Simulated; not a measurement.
# What CSeS (built on the sites of a database entry of CSO) distorts into, part 2 of 4

Aim: this structure of CSeS (built on the sites of a database entry of CSO) is to be tested for unstable modes, and one is followed downhill.

DFT PBEsol, scalar-relativistic, plane waves, PAW.

So far, highest frequency on the path or at a solved wavevector (cm⁻¹): step 2 (response at finite wavevector) 1468. Also lowest frequency on the path (cm⁻¹): step 2 -25.9.

The structure was built from a prototype and need not be the compound's stable phase.

## Step 6: Relaxation from the frozen mode

Starting from the lowest point found, all atoms and the cell are let go, so that strain and other modes of the same symmetry can join in.

File input.yaml:

```yaml
crystal:
  lattice:
    - [-3.3296575095, -1.922377031, -2.3003501208]
    - [3.3296575095, 1.9223819162, -4.600696159]
    - [3.3296575095, -5.7671359782, -4.0825e-06]
  atoms:
    - { symbol: C, position: [0.2301562322, 0.7301562322, 0.4972691478] }
    - { symbol: C, position: [0.2301562322, 0.2301562322, 1.0027308522] }
    - { symbol: S, position: [0.4554243369, 0.9554243369, 0.4789768167] }
    - { symbol: S, position: [0.4554243369, 0.4554243369, 1.0210231833] }
    - { symbol: Se, position: [0.9842194309, 0.4842194309, 0.5168004655] }
    - { symbol: Se, position: [0.9842194309, 0.9842194309, 0.9831995345] }
kpoints:
  mp_grid: { grid: [6, 4, 4] }
hamiltonian:
  xc: pbesol
scf:
  occupations: { method: fixed }
output:
  forces: true
  stress: true
  eigenvalues: true
relax:
  adjacent_minimum: "off"
  f_tol: 0.002
  max_steps: 120
  cell: { stress_tol: 0.03 }
```

Command:

```console
$ dft run input.yaml --threads 4 --pin off --max-ram 7168MiB --backend cpu --events-out ev --progress --plain --runs-dir out
```

Numbers of over 12 decimals in the logs are rounded to 6 here.

The program printed:

```text
[...]
Crystal: 6 atoms, lattice volume = 176.691 Å³
Basis set: ecut = 420 eV, 3433 PW (Γ), exchange–correlation on 60×90×90 points (8 copies of the dense FFT grid, shifted against one another)
Bands: 32, of which v1, the nominal top of the filled ones, is band 26 counted from 1 (25 counted from 0)
Symmetry: 2 space group operations
[...]
k-points: 42 of 96 (time reversal used)
[...]
SCF iter   1: F=—  HF=-13107.970011 eV  |F-HF|=—  |Δ(HF+E_count)|=         —  Δρ=4.11e-3  dr2=5.23e-2  ethr=1.77e-3  ⟨swp⟩=5.0  Hψ=5049  notcnv=0  defer=152
[...]
SCF iter   8: F=-13107.959648 eV  HF=-13107.959648 eV  |F-HF|=4.26e-8  |Δ(HF+E_count)|=   1.52e-7  Δρ=3.08e-6  dr2=2.14e-8  ethr=1.92e-10  ⟨swp⟩=12.1  Hψ=6600  notcnv=0
SCF 1 converged in 8 iterations: F = -13107.959648 eV  dr2 = 2.14e-8
[...]
relax step   1: F+E_penalty+E_count = -13107.95964769 eV  Δ(F+E_penalty+E_count) = +0.000e0 eV  max|allowed force component| = 2.388e-1 eV/Å  Δτ_max = 0.0000 Å  P = -0.427 GPa  Ω = 176.691 Å³  (8 SCF iters, dr2 threshold 1.00e-7 eV, accepted)
Crystal: 6 atoms, lattice volume = 176.661 Å³
Basis set: ecut = 420 eV, 3437 PW (Γ), exchange–correlation on 60×90×90 points (8 copies of the dense FFT grid, shifted against one another)
[...]
iter 1 solved again at ethr=5.60e-5 eV; its pass at ethr=3.10e-3 eV (dr2=2.91e-2 eV) is discarded
[...]
SCF iter   7: F=-13107.965522 eV  HF=-13107.965522 eV  |F-HF|=1.03e-7  |Δ(HF+E_count)|=   9.10e-7  Δρ=6.37e-6  dr2=1.09e-7  ethr=1.15e-9  ⟨swp⟩=11.4  Hψ=7070  notcnv=0
SCF 2 converged in 7 iterations: F = -13107.965522 eV  dr2 = 1.09e-7
[...]
relax step   2: F+E_penalty+E_count = -13107.96552246 eV  Δ(F+E_penalty+E_count) = -5.875e-3 eV  max|allowed force component| = 3.686e-1 eV/Å  Δτ_max = 0.1750 Å  P = -0.649 GPa  Ω = 176.661 Å³  energy of the carried Pulay correction = +1.204e-5 eV  (7 SCF iters, dr2 threshold 6.00e-7 eV, accepted)
Crystal: 6 atoms, lattice volume = 176.634 Å³
Basis set: ecut = 420 eV, 3431 PW (Γ), exchange–correlation on 60×90×90 points (8 copies of the dense FFT grid, shifted against one another)
[...]
SCF iter   7: F=-13107.979098 eV  HF=-13107.979097 eV  |F-HF|=2.18e-7  |Δ(HF+E_count)|=   2.47e-6  Δρ=8.40e-6  dr2=1.45e-7  ethr=1.15e-9  ⟨swp⟩=12.2  Hψ=7679  notcnv=0
SCF 3 converged in 7 iterations: F = -13107.979098 eV  dr2 = 1.45e-7
relax step   3: F+E_penalty+E_count = -13107.97909763 eV  Δ(F+E_penalty+E_count) = -1.358e-2 eV  max|allowed force component| = 1.239e-1 eV/Å  Δτ_max = 0.1979 Å  P = +0.254 GPa  Ω = 176.634 Å³  energy of the carried Pulay correction = +2.310e-5 eV  (7 SCF iters, dr2 threshold 6.00e-7 eV, accepted)
[... from here on, the SCF cycles and remarks between the steps are left out ...]
relax step   4: F+E_penalty+E_count = -13107.90481866 eV  Δ(F+E_penalty+E_count) = +7.428e-2 eV  max|allowed force component| = 1.231e0 eV/Å  Δτ_max = 0.1958 Å  P = -2.307 GPa  Ω = 176.799 Å³  energy of the carried Pulay correction = -4.388e-5 eV  (8 SCF iters, dr2 threshold 6.00e-7 eV, rejected (line search))
relax step   5: F+E_penalty+E_count = -13107.98365693 eV  Δ(F+E_penalty+E_count) = -4.559e-3 eV  max|allowed force component| = 1.048e-1 eV/Å  Δτ_max = 0.0439 Å  P = +0.212 GPa  Ω = 176.197 Å³  energy of the carried Pulay correction = +2.005e-4 eV  (12 SCF iters, accepted)
relax step   6: F+E_penalty+E_count = -13107.99373347 eV  Δ(F+E_penalty+E_count) = -1.008e-2 eV  max|allowed force component| = 1.409e-2 eV/Å  Δτ_max = 0.0648 Å  P = +0.019 GPa  Ω = 175.677 Å³  energy of the carried Pulay correction = +4.120e-4 eV  (7 SCF iters, dr2 threshold 6.00e-7 eV, accepted)
relax step   7: F+E_penalty+E_count = -13108.00024606 eV  Δ(F+E_penalty+E_count) = -6.513e-3 eV  max|allowed force component| = 2.381e-1 eV/Å  Δτ_max = 0.0819 Å  P = -0.492 GPa  Ω = 174.768 Å³  energy of the carried Pulay correction = +7.836e-4 eV  (9 SCF iters, dr2 threshold 4.82e-8 eV, accepted)
relax step   8: F+E_penalty+E_count = -13108.00680922 eV  Δ(F+E_penalty+E_count) = -6.563e-3 eV  max|allowed force component| = 2.851e-2 eV/Å  Δτ_max = 0.0621 Å  P = -0.069 GPa  Ω = 174.259 Å³  energy of the carried Pulay correction = +9.926e-4 eV  (7 SCF iters, dr2 threshold 6.00e-7 eV, accepted)
relax step   9: F+E_penalty+E_count = -13108.00785627 eV  Δ(F+E_penalty+E_count) = -1.047e-3 eV  max|allowed force component| = 1.910e-2 eV/Å  Δτ_max = 0.0331 Å  P = -0.049 GPa  Ω = 173.320 Å³  energy of the carried Pulay correction = +1.380e-3 eV  (8 SCF iters, dr2 threshold 1.04e-7 eV, accepted)
relax step  10: F+E_penalty+E_count = -13108.00422048 eV  Δ(F+E_penalty+E_count) = +3.636e-3 eV  max|allowed force component| = 1.950e-1 eV/Å  Δτ_max = 0.0931 Å  P = -0.424 GPa  Ω = 172.327 Å³  energy of the carried Pulay correction = +1.791e-3 eV  (8 SCF iters, dr2 threshold 2.95e-8 eV, rejected (line search))
relax step  11: F+E_penalty+E_count = -13108.00957293 eV  Δ(F+E_penalty+E_count) = -1.717e-3 eV  max|allowed force component| = 1.176e-2 eV/Å  Δτ_max = 0.0356 Å  P = +0.009 GPa  Ω = 173.152 Å³  energy of the carried Pulay correction = +1.449e-3 eV  (11 SCF iters, accepted)
relax step  12: F+E_penalty+E_count = -13108.01115440 eV  Δ(F+E_penalty+E_count) = -1.581e-3 eV  max|allowed force component| = 1.538e-2 eV/Å  Δτ_max = 0.0831 Å  P = -0.004 GPa  Ω = 172.449 Å³  energy of the carried Pulay correction = +1.741e-3 eV  (9 SCF iters, dr2 threshold 8.65e-9 eV, accepted)
relax step  13: F+E_penalty+E_count = -13108.01170779 eV  Δ(F+E_penalty+E_count) = -5.534e-4 eV  max|allowed force component| = 3.375e-2 eV/Å  Δτ_max = 0.0238 Å  P = +0.054 GPa  Ω = 172.082 Å³  energy of the carried Pulay correction = +1.893e-3 eV  (8 SCF iters, dr2 threshold 1.48e-8 eV, accepted)
relax step  14: F+E_penalty+E_count = -13108.01204905 eV  Δ(F+E_penalty+E_count) = -3.413e-4 eV  max|allowed force component| = 3.200e-2 eV/Å  Δτ_max = 0.0098 Å  P = +0.054 GPa  Ω = 171.905 Å³  energy of the carried Pulay correction = +1.967e-3 eV  (6 SCF iters, dr2 threshold 7.12e-8 eV, accepted)
relax step  15: F+E_penalty+E_count = -13108.01238805 eV  Δ(F+E_penalty+E_count) = -3.390e-4 eV  max|allowed force component| = 5.696e-3 eV/Å  Δτ_max = 0.0068 Å  P = -0.010 GPa  Ω = 171.513 Å³  energy of the carried Pulay correction = +2.130e-3 eV  (6 SCF iters, dr2 threshold 6.40e-8 eV, accepted)
relax step  16: F+E_penalty+E_count = -13108.01239678 eV  Δ(F+E_penalty+E_count) = -8.729e-6 eV  max|allowed force component| = 3.856e-4 eV/Å  Δτ_max = 0.0015 Å  P = +0.000 GPa  Ω = 171.504 Å³  energy of the carried Pulay correction = +2.134e-3 eV  (6 SCF iters, dr2 threshold 2.03e-9 eV, accepted)
relax step  17: F+E_penalty+E_count = -13108.01241759 eV  Δ(F+E_penalty+E_count) = -2.082e-5 eV  max|allowed force component| = 1.233e-3 eV/Å  Δτ_max = 0.0028 Å  P = +0.003 GPa  Ω = 171.456 Å³  energy of the carried Pulay correction = +2.154e-3 eV  (8 SCF iters, accepted)
relax step  18: F+E_penalty+E_count = -13108.02027479 eV  Δ(F+E_penalty+E_count) = -7.857e-3 eV  max|allowed force component| = 4.717e-4 eV/Å  Δτ_max = 0.0000 Å  P = +0.051 GPa  Ω = 171.456 Å³  stress off target by 1.30e-1 GPa  SCF on the basis re-selected at this cell (its energy is not comparable with the rows above)  (9 SCF iters)
relax step  19: F+E_penalty+E_count = -13108.02220957 eV  Δ(F+E_penalty+E_count) = -1.935e-3 eV  max|allowed force component| = 5.631e-2 eV/Å  Δτ_max = 0.1268 Å  P = +0.115 GPa  Ω = 169.960 Å³  energy of the carried Pulay correction = +4.595e-4 eV  (8 SCF iters, dr2 threshold 4.20e-8 eV, accepted)
relax step  20: F+E_penalty+E_count = -13108.02318862 eV  Δ(F+E_penalty+E_count) = -9.791e-4 eV  max|allowed force component| = 7.277e-2 eV/Å  Δτ_max = 0.0613 Å  P = +0.054 GPa  Ω = 171.365 Å³  energy of the carried Pulay correction = -1.585e-4 eV  (8 SCF iters, dr2 threshold 1.98e-7 eV, accepted)
relax step  21: F+E_penalty+E_count = -13108.02391602 eV  Δ(F+E_penalty+E_count) = -7.274e-4 eV  max|allowed force component| = 4.851e-3 eV/Å  Δτ_max = 0.0236 Å  P = -0.018 GPa  Ω = 172.907 Å³  energy of the carried Pulay correction = -8.419e-4 eV  (6 SCF iters, dr2 threshold 3.31e-7 eV, accepted)
relax step  22: F+E_penalty+E_count = -13108.02402937 eV  Δ(F+E_penalty+E_count) = -1.133e-4 eV  max|allowed force component| = 3.612e-3 eV/Å  Δτ_max = 0.0046 Å  P = -0.005 GPa  Ω = 172.737 Å³  energy of the carried Pulay correction = -7.786e-4 eV  (6 SCF iters, dr2 threshold 4.20e-9 eV, accepted)
relax step  23: F+E_penalty+E_count = -13108.02429263 eV  Δ(F+E_penalty+E_count) = -2.633e-4 eV  max|allowed force component| = 1.366e-2 eV/Å  Δτ_max = 0.0154 Å  P = +0.001 GPa  Ω = 172.186 Å³  energy of the carried Pulay correction = -5.938e-4 eV  (9 SCF iters, dr2 threshold 8.16e-10 eV, accepted)
relax step  24: F+E_penalty+E_count = -13108.02429901 eV  Δ(F+E_penalty+E_count) = -6.385e-6 eV  max|allowed force component| = 1.285e-3 eV/Å  Δτ_max = 0.0032 Å  P = +0.002 GPa  Ω = 172.216 Å³  energy of the carried Pulay correction = -6.085e-4 eV  (6 SCF iters, dr2 threshold 1.17e-8 eV, accepted)
relax step  25: F+E_penalty+E_count = -13108.02429656 eV  Δ(F+E_penalty+E_count) = +2.449e-6 eV  max|allowed force component| = 2.426e-3 eV/Å  Δτ_max = 0.0043 Å  P = -0.005 GPa  Ω = 172.221 Å³  energy of the carried Pulay correction = -6.169e-4 eV  (9 SCF iters, accepted)
relax step  26: F+E_penalty+E_count = -13108.02433988 eV  Δ(F+E_penalty+E_count) = -4.332e-5 eV  max|allowed force component| = 4.907e-3 eV/Å  Δτ_max = 0.0026 Å  P = -0.001 GPa  Ω = 172.109 Å³  energy of the carried Pulay correction = -5.763e-4 eV  (8 SCF iters, dr2 threshold 3.68e-10 eV, accepted)
relax step  27: F+E_penalty+E_count = -13108.02432504 eV  Δ(F+E_penalty+E_count) = +1.485e-5 eV  max|allowed force component| = 1.128e-3 eV/Å  Δτ_max = 0.0007 Å  P = +0.003 GPa  Ω = 172.150 Å³  energy of the carried Pulay correction = -5.934e-4 eV  (5 SCF iters, dr2 threshold 1.51e-9 eV, accepted)
relax step  28: F+E_penalty+E_count = -13108.02698843 eV  Δ(F+E_penalty+E_count) = -2.663e-3 eV  max|allowed force component| = 6.266e-4 eV/Å  Δτ_max = 0.0000 Å  P = +0.020 GPa  Ω = 172.150 Å³  stress off target by 5.94e-2 GPa  SCF on the basis re-selected at this cell (its energy is not comparable with the rows above)  (9 SCF iters)
relax step  29: F+E_penalty+E_count = -13108.02735729 eV  Δ(F+E_penalty+E_count) = -3.689e-4 eV  max|allowed force component| = 3.064e-3 eV/Å  Δτ_max = 0.0149 Å  P = +0.004 GPa  Ω = 172.552 Å³  energy of the carried Pulay correction = -2.218e-4 eV  (7 SCF iters, dr2 threshold 8.83e-9 eV, accepted)
relax step  30: F+E_penalty+E_count = -13108.02720444 eV  Δ(F+E_penalty+E_count) = +1.528e-4 eV  max|allowed force component| = 3.236e-2 eV/Å  Δτ_max = 0.0580 Å  P = -0.063 GPa  Ω = 173.145 Å³  energy of the carried Pulay correction = -5.999e-4 eV  (9 SCF iters, dr2 threshold 5.87e-10 eV, accepted)
relax step  31: F+E_penalty+E_count = -13108.02757236 eV  Δ(F+E_penalty+E_count) = -3.679e-4 eV  max|allowed force component| = 3.082e-2 eV/Å  Δτ_max = 0.0229 Å  P = +0.048 GPa  Ω = 172.695 Å³  energy of the carried Pulay correction = -4.108e-4 eV  (7 SCF iters, dr2 threshold 6.54e-8 eV, accepted)
relax step  32: F+E_penalty+E_count = -13108.02771837 eV  Δ(F+E_penalty+E_count) = -1.460e-4 eV  max|allowed force component| = 5.218e-3 eV/Å  Δτ_max = 0.0057 Å  P = -0.011 GPa  Ω = 172.580 Å³  energy of the carried Pulay correction = -3.673e-4 eV  (5 SCF iters, dr2 threshold 5.94e-8 eV, accepted)
relax step  33: F+E_penalty+E_count = -13108.02780011 eV  Δ(F+E_penalty+E_count) = -8.174e-5 eV  max|allowed force component| = 1.035e-3 eV/Å  Δτ_max = 0.0024 Å  P = -0.000 GPa  Ω = 172.402 Å³  energy of the carried Pulay correction = -2.961e-4 eV  (6 SCF iters, dr2 threshold 1.70e-9 eV, accepted)
relax step  34: F+E_penalty+E_count = -13108.02783635 eV  Δ(F+E_penalty+E_count) = -3.624e-5 eV  max|allowed force component| = 1.421e-3 eV/Å  Δτ_max = 0.0024 Å  P = -0.002 GPa  Ω = 172.306 Å³  energy of the carried Pulay correction = -2.620e-4 eV  (8 SCF iters, accepted)
[...]
SCF iter   9: F=-13108.028655 eV  HF=-13108.028655 eV  |F-HF|=0.00e0  |Δ(HF+E_count)|=  1.27e-10  Δρ=2.57e-8  dr2=2.11e-12  ethr=1.00e-12  ⟨swp⟩=12.5  Hψ=8015  notcnv=0
SCF 35 converged in 9 iterations: F = -13108.028655 eV  dr2 = 2.11e-12
relax step  35: F+E_penalty+E_count = -13108.02865496 eV  Δ(F+E_penalty+E_count) = -8.186e-4 eV  max|allowed force component| = 1.559e-3 eV/Å  Δτ_max = 0.0000 Å  P = +0.003 GPa  Ω = 172.306 Å³  stress off target by 2.25e-2 GPa  SCF on the basis re-selected at this cell (its energy is not comparable with the rows above)  (9 SCF iters)
[...]
SCF converged after 9 iterations
Free energy (F): -13108.028655 eV
[...]
Internal energy: -13108.028655 eV  (E = F + TS)
E sigma→0 (E₀):  -13108.028655 eV
Fermi energy:    1.563941 eV
[...]
--- Forces (eV/Å), atoms counted from 1 ---
  atom   1  C      0.00027050    -0.00015376     0.00098242
  atom   2  C      0.00000209     0.00031114     0.00098242
  atom   3  S      0.00031963    -0.00055043     0.00057688
  atom   4  S     -0.00031687     0.00055202     0.00057688
  atom   5  Se    -0.00060639     0.00073213    -0.00155945
  atom   6  Se     0.00033085    -0.00089122    -0.00155945
  max |Σ_I F_I| component: 3.05e-7 eV/Å
--- Stress (GPa, compression-positive) ---
        0.015845       0.004551      -0.011051
        0.004551       0.010591      -0.006381
       -0.011051      -0.006381      -0.017997
  P = ⅓ Tr σ = 0.0028 GPa (0.028 kbar)
--- Band table (eV; the first three rows and the last of 42) ---
  k-point 0: bands = [... 22 lower, -0.2259, 0.9279, 1.1564, 1.3672, 4.2720, 4.2729, 4.9615, 5.0561, ... 2 higher]
  k-point 1: bands = [... 22 lower, -0.0767, 0.8631, 1.0241, 1.3309, 4.2864, 4.3917, 4.8325, 5.0421, ... 2 higher]
  k-point 2: bands = [... 22 lower, 0.3187, 0.3721, 1.1212, 1.2586, 4.3301, 4.3883, 4.8766, 4.9886, ... 2 higher]
  k-point 41: bands = [... 22 lower, 0.4921, 0.4921, 0.6780, 0.6780, 4.3306, 4.3306, 4.8416, 4.8416, ... 2 higher]
--- Relaxed structure (32 steps of the walk, 30 accepted, 3 SCFs on fresh bases) ---
  F+E_penalty+E_count = -13108.02865496 eV   max|allowed force component| = 1.559e-3 eV/Å   (the final SCF, on the basis selected at the relaxed cell)
  cell:  # Å, volume = 172.3063 Å³
    - [-3.353416, -1.936095, -1.440947]
    - [4.191702, 2.420083, -4.499733]
    - [3.531120, -6.116079, -4.329520757687757e-6]
  atoms:
    - { symbol: C, position: [0.231150, 0.729930, 0.492857] }
    - { symbol: C, position: [0.231150, 0.229930, 1.007143] }
    - { symbol: S, position: [0.519460, 0.935609, 0.382309] }
    - { symbol: S, position: [0.519460, 0.435609, 1.117691] }
    - { symbol: Se, position: [0.919190, 0.504261, 0.614071] }
    - { symbol: Se, position: [0.919190, 1.004261, 0.885929] }
```

Elapsed: 4.3 min, on 4 threads of Arm Neoverse V1, shared host; peak memory 0.67 GiB; 17 min of CPU time.

The steps of the relaxation (22 of 35):

| step | energy less that of the first step (eV) | largest force component (eV/Å) | pressure (GPa) | volume (Å³) |
| --- | --- | --- | --- | --- |
| 1 | 0.0000 | 0.2388 | -0.43 | 176.69 |
| 3 | -0.0194 | 0.1239 | 0.25 | 176.63 |
| 4 | 0.0548 | 1.2305 | -2.31 | 176.80 |
| 6 | -0.0341 | 0.0141 | 0.02 | 175.68 |
| 7 | -0.0406 | 0.2381 | -0.49 | 174.77 |
| 9 | -0.0482 | 0.0191 | -0.05 | 173.32 |
| 11 | -0.0499 | 0.0118 | 0.01 | 173.15 |
| 12 | -0.0515 | 0.0154 | 0.00 | 172.45 |
| 14 | -0.0524 | 0.0320 | 0.05 | 171.90 |
| 16 | -0.0527 | 0.0004 | 0.00 | 171.50 |
| 17 | -0.0528 | 0.0012 | 0.00 | 171.46 |
| 19 | -0.0626 | 0.0563 | 0.12 | 169.96 |
| 20 | -0.0635 | 0.0728 | 0.05 | 171.37 |
| 22 | -0.0644 | 0.0036 | -0.01 | 172.74 |
| 24 | -0.0647 | 0.0013 | 0.00 | 172.22 |
| 25 | -0.0646 | 0.0024 | 0.00 | 172.22 |
| 27 | -0.0647 | 0.0011 | 0.00 | 172.15 |
| 29 | -0.0677 | 0.0031 | 0.00 | 172.55 |
| 30 | -0.0676 | 0.0324 | -0.06 | 173.15 |
| 32 | -0.0681 | 0.0052 | -0.01 | 172.58 |
| 33 | -0.0682 | 0.0010 | 0.00 | 172.40 |
| 35* | -0.0690 | 0.0016 | 0.00 | 172.31 |

Relaxation steps marked * repeat the geometry before them on a plane-wave basis chosen anew for their cell, so energy and pressure can jump there. Other such steps can lie between the rows shown. Relaxation steps 4, 10 were tried and not accepted.

Forces are held to the 2 operations that the run works with; a distortion that breaks them can't arise in this run.

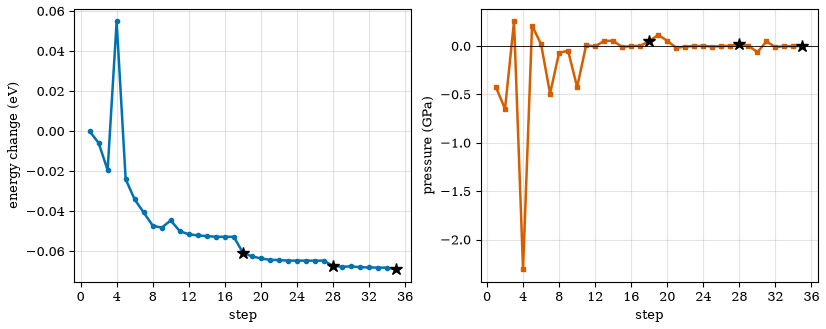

Energy and pressure along the relaxation. Stars mark steps on a basis chosen anew.

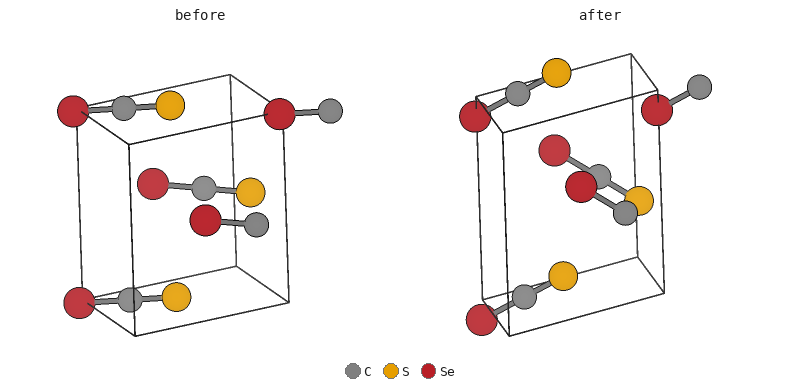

The structure before and after the relaxation, drawn at the same scale.

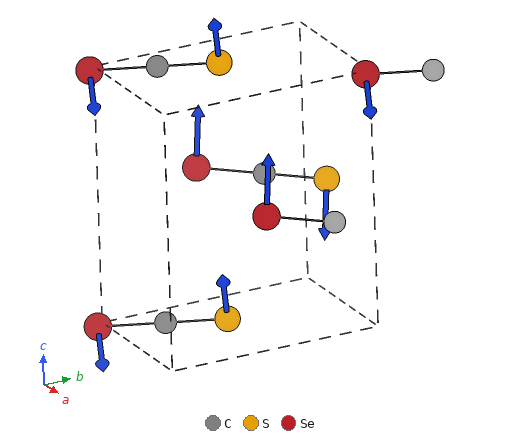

Displacements in the relaxation, exaggerated, measured against the changing cell; the longest in the cell stands for 0.77 Å. Some periodic images of atoms are drawn too.

```
     cell as run  before   after   change
           a (Å)   4.480   4.132   -7.8 %
           b (Å)   5.996   6.609  +10.2 %
           c (Å)   6.659   7.062   +6.1 %
           γ (°)   98.99  116.68  +17.9 %
volume (Å³/atom)   29.45   28.72   -2.5 %
```

The atoms that moved most (Å, as changes of fractional coordinates times the final cell):

| atom | dx | dy | dz | length |
| --- | --- | --- | --- | --- |
| Se6 | -0.041 | 0.769 | 0.004 | 0.770 |
| Se5 | 0.646 | -0.421 | 0.004 | 0.770 |
| S4 | 0.044 | -0.763 | -0.003 | 0.764 |
| S3 | -0.639 | 0.419 | -0.003 | 0.764 |
| C2 | 0.011 | -0.029 | 0.000 | 0.032 |
| C1 | -0.020 | 0.025 | 0.000 | 0.032 |

Final coordinates:

```xyz
6
Lattice="-3.3534 -1.9361 -1.4409 4.1917 2.4201 -4.4997 3.5311 -6.1161 0.0000" Properties=species:S:1:pos:R:3 pbc="T T T"
C     4.0248   -1.6954   -3.6176
C     3.7450   -6.0508   -1.3677
S     3.5298   -1.0797   -4.9585
S     4.0307   -6.7874   -2.7086
Se    1.1996   -4.3150   -3.5935
Se    4.2555   -4.7677   -5.8434
```

Numbers from this step:

```
pressure          : 0.002813 GPa
gap on the k-mesh : 2.163 eV
volume per atom   : 28.72 Å³
```

The distorted start has space group Pc; the relaxation ends in Pc.

[end of part 2 of 4]

[Logs are printed without paths, hosts, clocks, repeated set-up lines and the standing remarks that a program may print on its own settings, such as how far it seeks lower states.]

[Hosts, paths, dates, database ids (printed as entryN), source tags and the programs' standing remarks are cut or masked in the printed files.]
